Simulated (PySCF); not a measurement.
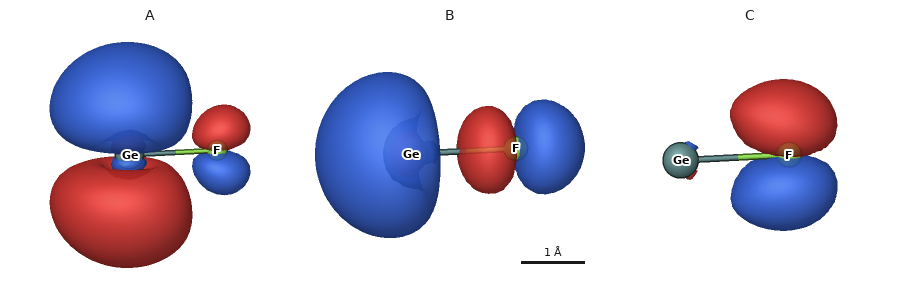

*GeF (charge +1). Three frontier orbitals, each drawn at the value that holds 80 % of its norm (blue and red are the two phases), in no order; of a degenerate pair one member is drawn.*

Level of theory: PBE0/cc-pVDZ(-PP), non-relativistic Hamiltonian with scalar-relativistic core potentials where named, at a bond length of 1.714 Å in PySCF 2.14.0.

> Label each orbital by symmetry, say whether it is occupied, and order them by energy.

Orbital C: π, occupied, −18.91 eV; mainly on F (90 %).
Orbital B: σ, occupied, −17.85 eV; shared between the atoms (Ge 60 %, F 40 %).
Orbital A: π, empty, −9.93 eV; mainly on Ge (95 %).
